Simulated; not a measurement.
## Single-point calculation of NiSe$_{2}$

System: NiSe$_{2}$ (Fm-3m, 3 atoms in the cell).
Method: DFT PBE, scalar-relativistic, plane waves, PAW, spin-polarised.

The structure was made by swapping elements on the sites of another compound; it need not be a known phase. It belongs to a series of runs on one base structure; here: fluorite type (Fm-3m, No. 225). Figures and captions count atoms from 1; the log counts them from 0 in places.

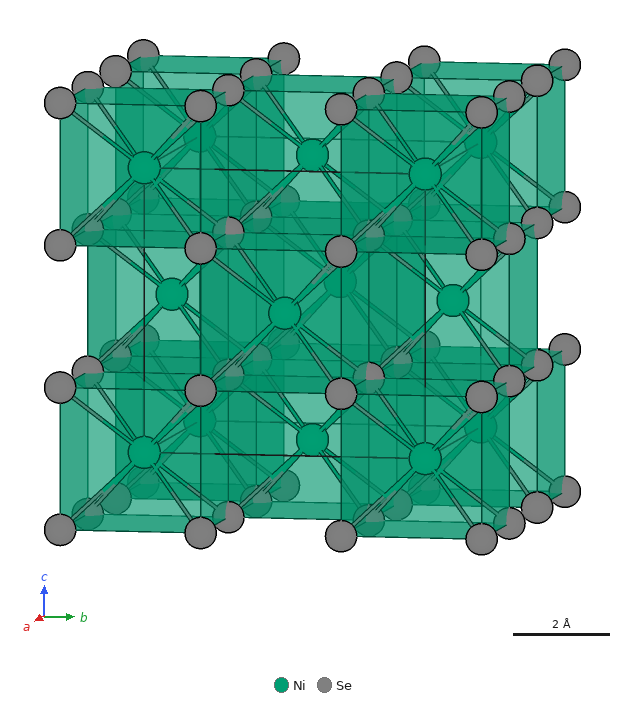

The structure (polyhedral view of the cell 4 times as large as that of the calculation, set on its symmetry axes, seen slightly off an axis; polyhedra are completed across the faces of the cell).

Summary:

- outcome: converged
- space group (tolerance 0.01 Å): Fm-3m (225)
- electrons treated: 50
- free energy: −16777.7041 eV
- Fermi energy: 12.431 eV
- gap on the k-point mesh: none (metallic)
- net moment of the cell: 0.55 μB
- integrated absolute moment: 0.59 μB
- pressure: 1.50 GPa
- largest force (length of the vector): under 0.001 eV/Å
- hardware: 1 thread of Arm Neoverse V2, 24 GiB of memory available, shared host
- wall time: 4.6 s
- peak memory: 0.34 GiB

The input:
```yaml
crystal:
  lattice:
    - [0.0, 3.0034029785, 3.0034029785]
    - [3.0034029785, 0.0, 3.0034029785]
    - [3.0034029785, 3.0034029785, 0.0]
  atoms:
    - { symbol: Ni, position: [0.0, 0.0, 0.0], spin: 2.0 }
    - { symbol: Se, position: [0.25, 0.25, 0.25] }
    - { symbol: Se, position: [0.75, 0.75, 0.75] }
basis:
  ecutwfc: 420
kpoints:
  mp_grid: { grid: [6, 6, 6] }
hamiltonian:
  xc: pbe
scf:
  occupations: { method: gaussian, width: 0.1 }
  lower_state_search: "off"
output:
  forces: true
  stress: true
  eigenvalues: true
  populations: true
magnetization:
  spin_polarized: true
```

Command:
```bash
dft run input.yaml --threads 1 --pin off --max-ram 2560MiB --backend cpu --events-out ev --progress --plain --runs-dir out
```

Log:
```
Engine: dft, aarch64-unknown-linux-gnu
Pseudopotentials: kind: paw
Pseudopotential: Ni, paw, valence charge 18, recommended cutoff 420 eV (normal), Ni.paw
Pseudopotential: Se, paw, valence charge 16, recommended cutoff 420 eV (normal), Se.paw
Functional definition: PBE
  parameter kappa = 0.804
  parameter beta = 0.06672455060314922
  exchange = pbe_x(kappa = kappa, mu = beta*pi^2/3)
  correlation = pbe_c(beta = beta)
Crystal: 3 atoms, lattice volume = 54.184 Å³
Basis set: ecut = 420 eV, 1067 PW (Γ), exchange–correlation on 60×60×60 points (8 copies of the dense FFT grid, shifted against one another)
Bands: 32, of which v1, the nominal top of the filled ones, is band 25 counted from 1 (24 counted from 0)
Symmetry: 48 space group operations
Space group: Fm-3m (ITA 225), of the structure as read, at distance tolerance 3.8e-5 Å
Magnetic group: BNS 225.116 (UNI 1618), of the structure as read, at distance tolerance 3.8e-5 Å
k-points: 16 of 216
Non-local potential: Ni, projectors of the file, l = 0: 3, l = 1: 2, l = 2: 3, l = 3: 1
Non-local potential: Se, projectors of the file, l = 0: 2, l = 1: 2, l = 2: 3, l = 3: 1
PAW form: soft (Blöchl's): semilocal exchange-correlation on the pseudo side does not see the compensation charge
PAW one-centre angular grid: Ni, 590 points (default); XC on 64 Gauss nodes
PAW one-centre angular grid: Se, 590 points (default); XC on 64 Gauss nodes
Initial density: superposition of atomic densities (chi_scale 0.1, normalization cell, long waves kept (reshape's long-wave potential 0.00 eV rms))
Starting moments: Σ|m| = 2 μB on 1 of 3 sites
Initial wavefunctions: pseudopotential atomic-orbital guess
Functional: x = pbe(κ = 0.804, μ = 0.2195149727645171), c = pbe(β = 0.06672455060314922)
SCF iter   1: F=—  HF=-16782.357434 eV  |F-HF|=—  |Δ(HF+E_count)|=         —  Δρ=2.43e-1 (↑2.73e-2 ↓2.43e-1)  dr2=3.24e1  dr2_m=6.78e0  M=0.154 μB ∫|m|=0.202 μB  β_m=0.30  ethr=3.10e-3  ⟨swp⟩=4.9  Hψ=3650  notcnv=0  defer=2
preconditioner: auto → Kerker (q_TF=auto, 2.692 Å⁻¹)  [metal: Δε(μ)=0.049 eV  Ē_g=11.723 eV  σ=0.100 eV  W_gap=0.27  n_scr=14 (ndim 8)  ℏωp=23.7 eV  f_vac=0.037  D(μ)=1.63/eV (n_scr^D=14)]
spin=Collinear: Kerker preconditioning applied to the charge; magnetization (m = ρ↑ − ρ↓) channel mixes plain (no charge-response kernel on spin).
SCF iter   2: F=—  HF=-16778.255800 eV  |F-HF|=—  |Δ(HF+E_count)|=    4.10e0  Δρ=9.64e-2 (↑9.64e-2 ↓4.77e-2)  dr2=1.33e0  dr2_m=2.18e0  M=0.879 μB ∫|m|=1.007 μB  β_m=0.30  ethr=3.10e-3  ⟨swp⟩=3.5  Hψ=2546  notcnv=0  defer=66
Mixer restart at iter 2: flushing history
spin-set hold released at iteration 2 (the charge has settled, or the pull on large starting moments outlasts its swing): the magnetisation degrees of freedom join the quasi-Newton model from the next iteration; the mixer history was flushed
SCF iter   3: F=—  HF=-16777.978402 eV  |F-HF|=—  |Δ(HF+E_count)|=   2.77e-1  Δρ=9.15e-2 (↑4.51e-2 ↓9.15e-2)  dr2=2.87e0  dr2_m=2.20e0  M=0.628 μB ∫|m|=0.733 μB  β_m=0.54  ethr=2.66e-3  ⟨swp⟩=2.7  Hψ=2245  notcnv=0  defer=65
SCF iter   4: F=—  HF=-16777.835543 eV  |F-HF|=—  |Δ(HF+E_count)|=   1.43e-1  Δρ=5.68e-2 (↑5.68e-2 ↓1.74e-2)  dr2=1.16e0  dr2_m=2.87e-1  M=0.764 μB ∫|m|=0.868 μB  β_m=0.60  ethr=2.66e-3  ⟨swp⟩=2.4  Hψ=1463  notcnv=0  defer=65
SCF iter   5: F=—  HF=-16777.734476 eV  |F-HF|=—  |Δ(HF+E_count)|=   1.01e-1  Δρ=1.95e-2 (↑1.81e-2 ↓1.95e-2)  dr2=5.26e-1  dr2_m=7.42e-4  M=0.633 μB ∫|m|=0.698 μB  β_m=0.80  ethr=2.32e-3  ⟨swp⟩=2.7  Hψ=1725  notcnv=0  defer=63
SCF iter   6: F=—  HF=-16777.706402 eV  |F-HF|=—  |Δ(HF+E_count)|=   2.81e-2  Δρ=8.33e-3 (↑5.71e-3 ↓8.33e-3)  dr2=8.34e-2  dr2_m=1.02e-3  M=0.522 μB ∫|m|=0.570 μB  β_m=0.80  ethr=1.05e-3  ⟨swp⟩=2.0  Hψ=1250  notcnv=0  defer=63
SCF iter   7: F=—  HF=-16777.705246 eV  |F-HF|=—  |Δ(HF+E_count)|=   1.16e-3  Δρ=5.56e-3 (↑3.22e-3 ↓5.56e-3)  dr2=3.63e-2  dr2_m=7.45e-4  M=0.531 μB ∫|m|=0.578 μB  β_m=0.90  ethr=1.67e-4  ⟨swp⟩=1.1  Hψ=1242  notcnv=0  defer=63
SCF iter   8: F=—  HF=-16777.703705 eV  |F-HF|=—  |Δ(HF+E_count)|=   1.54e-3  Δρ=8.56e-4 (↑7.53e-4 ↓8.56e-4)  dr2=1.59e-3  dr2_m=7.26e-6  M=0.553 μB ∫|m|=0.597 μB  β_m=0.95  ethr=7.25e-5  ⟨swp⟩=1.2  Hψ=972  notcnv=0  defer=63
SCF iter   9: F=—  HF=-16777.704013 eV  |F-HF|=—  |Δ(HF+E_count)|=   3.08e-4  Δρ=6.16e-4 (↑2.98e-4 ↓6.16e-4)  dr2=4.14e-4  dr2_m=1.51e-5  M=0.551 μB ∫|m|=0.595 μB  β_m=0.97  ethr=3.18e-6  ⟨swp⟩=2.4  Hψ=1513  notcnv=0  defer=63
SCF iter  10: F=—  HF=-16777.704115 eV  |F-HF|=—  |Δ(HF+E_count)|=   1.02e-4  Δρ=8.40e-5 (↑8.40e-5 ↓3.57e-5)  dr2=4.67e-6  dr2_m=1.07e-6  M=0.549 μB ∫|m|=0.593 μB  β_m=0.99  ethr=8.28e-7  ⟨swp⟩=2.0  Hψ=1206  notcnv=0  defer=63
SCF iter  11: F=—  HF=-16777.704128 eV  |F-HF|=—  |Δ(HF+E_count)|=   1.36e-5  Δρ=5.67e-5 (↑1.18e-5 ↓5.67e-5)  dr2=1.11e-6  dr2_m=5.00e-7  M=0.550 μB ∫|m|=0.594 μB  β_m=0.99  ethr=9.34e-9  ⟨swp⟩=2.0  Hψ=1352  notcnv=0  defer=63
SCF iter  12: F=—  HF=-16777.704129 eV  |F-HF|=—  |Δ(HF+E_count)|=   6.53e-7  Δρ=2.07e-5 (↑2.07e-5 ↓1.83e-5)  dr2=6.56e-7  dr2_m=9.02e-10  M=0.550 μB ∫|m|=0.594 μB  β_m=0.88  ethr=2.21e-9  ⟨swp⟩=2.0  Hψ=1286  notcnv=0  defer=63
iter 13 did not close the SCF: its close was put off for a magnetic moment that had not settled (scf_convergence_deferred on its scf_iter line)
SCF iter  13: F=-16777.704129 eV  HF=-16777.704129 eV  |F-HF|=6.04e-9  |Δ(HF+E_count)|=   4.82e-8  Δρ=3.81e-6 (↑3.81e-6 ↓1.18e-6)  dr2=9.06e-9  dr2_m=2.31e-9  M=0.550 μB ∫|m|=0.594 μB  β_m=0.90  ethr=2.00e-10  ⟨swp⟩=8.8  Hψ=5059  notcnv=0
SCF iter  14: F=-16777.704129 eV  HF=-16777.704129 eV  |F-HF|=3.60e-10  |Δ(HF+E_count)|=  3.20e-10  Δρ=1.45e-6 (↑8.92e-7 ↓1.45e-6)  dr2=2.52e-10  dr2_m=6.34e-10  M=0.550 μB ∫|m|=0.594 μB  ethr=1.81e-11  ⟨swp⟩=2.0  Hψ=2786  notcnv=0
SCF 1 converged in 14 iterations: F = -16777.704129 eV  dr2 = 2.52e-10
  greatest PAW one-centre occupation: 1.001 electrons in one spin orbital (limit 2), on the Ni atom at site 0 (counted from 0), in its partial waves of l = 1
```

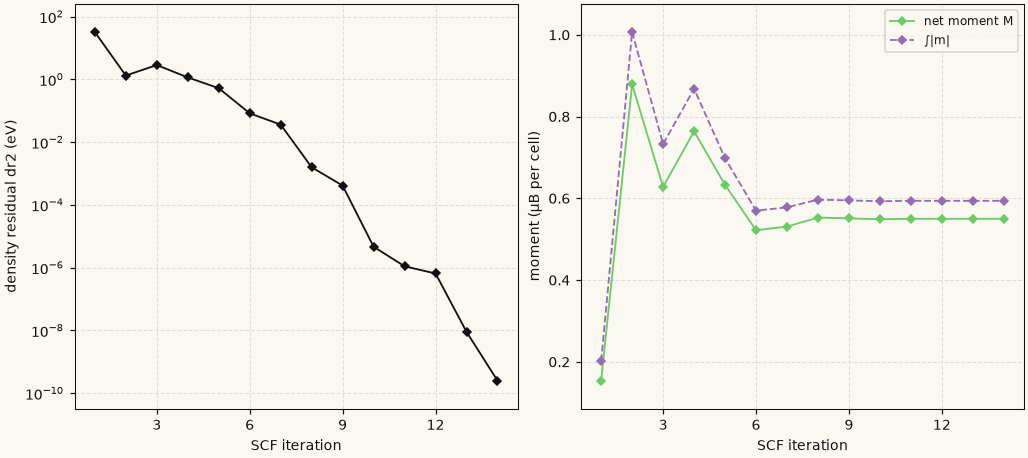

Convergence of the self-consistent field: density residual dr2 and magnetic moment against the SCF iteration. The residual comes down, with one marked jump up, by a factor of about 2, at step 3. The net moment goes from 0.2 to 0.6 μB per cell.

```
SCF converged after 14 iterations
Magnetization: 0.5502 μB (25.2751 up, 24.7249 down)
Absolute magnetization: 0.5879 μB (∫|ρ↑−ρ↓|, with the PAW one-centre terms)
Spin contamination: 0.0078 ħ² per cell (⟨S²⟩ above its minimum at these occupations)
Per-site moments (μB) at R_I (Å): [(0.404205281455557, 1.0729221018379251), (0.05491608046476142, 1.0729221018379251), (0.05491608046476135, 1.0729221018379251)]
Free energy (F): -16777.704129 eV
Harris-Foulkes:  -16777.704129 eV  (|F-HF|=3.60e-10)
Internal energy: -16777.692811 eV  (E = F + TS)
E sigma→0 (E₀):  -16777.698470 eV
Entropy (-TS):   -0.011317 eV (-3.772 meV/atom)
Fermi energy:    12.431085 eV
--- Per-component energies (eV) ---
  E_band       = -1056.616565
  E_kinetic    = 517.687917
  E_local      = -8632.517098  (includes V_loc(G=0)·N_el)
  E_nonlocal   = -545.454496
  E_hartree    = 4004.575020
  E_xc         = -291.851250
  E_vxc        = -303.910051  (∫ρ·V_xc dr)
  E_paw        = -5459.853364  (= ΣΔE_a)
  E_vpaw       = -101.572804  (= ΣTr[D̂ρ^β])
  E_aug_tail   = -0.000728  (compensation charges beyond the density's cutoff)
  E_ewald      = -6370.278813
  E_smearing   = -0.011317  (= −TS)
  E_closure    = 0.000000  (closes the sum)
  Σ components = -16777.704129   (vs F -16777.704129, Δ=0.00e0)
--- Forces (eV/Å), atoms counted from 1 ---
  atom   1  Ni    -0.00000000     0.00000000     0.00000000
  atom   2  Se    -0.00000000    -0.00000000    -0.00000000
  atom   3  Se    -0.00000000    -0.00000000     0.00000000
  max |Σ_I F_I| component: 1.85e-17 eV/Å
--- Stress (GPa, compression-positive) ---
        1.496120       0.000000      -0.000000
       -0.000000       1.496120       0.000000
       -0.000000       0.000000       1.496120
  P = ⅓ Tr σ = 1.4961 GPa (14.961 kbar)
--- Band table (eV; the first three rows and the last of 32) ---
  k-point 0 ↑: bands = ["-91.2660", "-51.6762", "-51.6762", "-51.6762", "-36.3783", "-36.3783", "-36.3724", "-36.3724", "-36.3724", "-36.3665", "-36.3665", "-36.3665", "-36.3594", "-36.3594", "-3.7252", "1.0936", "7.1068", "7.1068", "7.1068", "10.1569", "10.1569", "11.8911", "11.8911", "11.8911", "11.9558", "11.9558", "11.9558", "15.8852", "15.8852", "15.8852", "16.2592", "19.5286"]
  k-point 1 ↑: bands = ["-91.2660", "-51.6763", "-51.6762", "-51.6762", "-36.3770", "-36.3770", "-36.3721", "-36.3720", "-36.3720", "-36.3669", "-36.3669", "-36.3668", "-36.3607", "-36.3607", "-3.4734", "0.6207", "7.2390", "7.2390", "7.5682", "9.9484", "9.9484", "10.3360", "11.1996", "11.1996", "11.9354", "12.1779", "12.1779", "16.1549", "16.5906", "16.5906", "17.9278", "20.4893"]
  k-point 2 ↑: bands = ["-91.2660", "-51.6764", "-51.6763", "-51.6763", "-36.3736", "-36.3736", "-36.3710", "-36.3709", "-36.3709", "-36.3679", "-36.3679", "-36.3679", "-36.3641", "-36.3641", "-2.7548", "-0.4554", "7.6064", "7.6064", "8.2338", "9.1136", "9.4132", "9.4132", "10.4651", "10.4651", "11.1631", "12.1901", "12.1901", "17.1438", "18.3604", "18.3604", "20.3750", "22.7948"]
  k-point 15 ↓: bands = ["-90.7620", "-51.1863", "-51.1862", "-51.1862", "-36.3648", "-36.3618", "-36.3617", "-36.3599", "-36.3590", "-36.3590", "-36.3582", "-36.3566", "-36.3541", "-36.3509", "-1.6461", "-0.9429", "4.9813", "6.0701", "7.7859", "9.5371", "9.9957", "10.5522", "10.7234", "11.2994", "12.4401", "13.9189", "14.6864", "15.3827", "18.6875", "20.6763", "21.8250", "23.3495"]
--- Löwdin populations: 3 sites ---
  site symbol       q [e]    m [muB]
     0     Ni     17.4184     0.3734
     1     Se     16.1564     0.0928
     2     Se     16.1564     0.0928
  spilling = 0.005375 (of n_electrons = 50.000000)
```

File populations.tsv:
```
# site	symbol	l	j	q_up	q_dn
# orbitals = lowdin
# n_electrons = 50.000000
# spilling = 0.005375
0	Ni	0_3S	-	0.998946	0.998963
0	Ni	0_4S	-	0.279647	0.282658
0	Ni	1_3P	-	2.999759	2.999715
0	Ni	2_3D	-	4.617544	4.241156
1	Se	0_4S	-	0.977205	0.975501
1	Se	1_4P	-	2.147461	2.056384
1	Se	2_3D	-	4.999944	4.999942
2	Se	0_4S	-	0.977205	0.975501
2	Se	1_4P	-	2.147461	2.056384
2	Se	2_3D	-	4.999944	4.999942
```

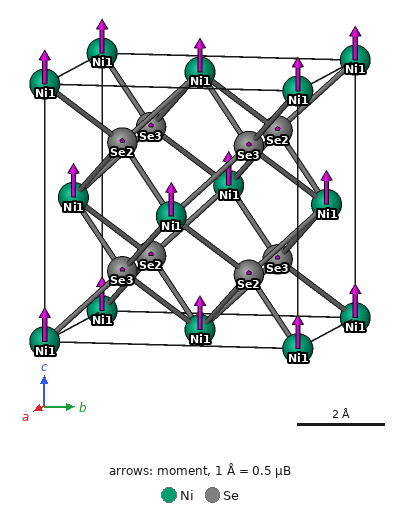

Magnetic moments of the sites as pink arrows (ball-and-stick view of the cell 4 times as large as that of the calculation, set on its symmetry axes, seen slightly off an axis; atoms are numbered from 1 in the order of the input); small moments hardly show. The run is collinear, so the axis drawn is arbitrary. Site moments: Ni1 (0.40 μB); Se2, Se3 (0.05 μB). They are counted near the atoms and needn't add up to the moment of the cell.

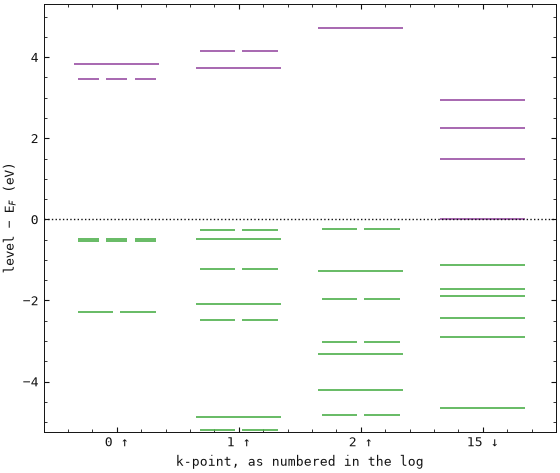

Kohn–Sham levels near the Fermi level (dotted) at the few k-points that the log prints; levels within 0.02 eV of each other stand side by side. The system is metallic on the full mesh.
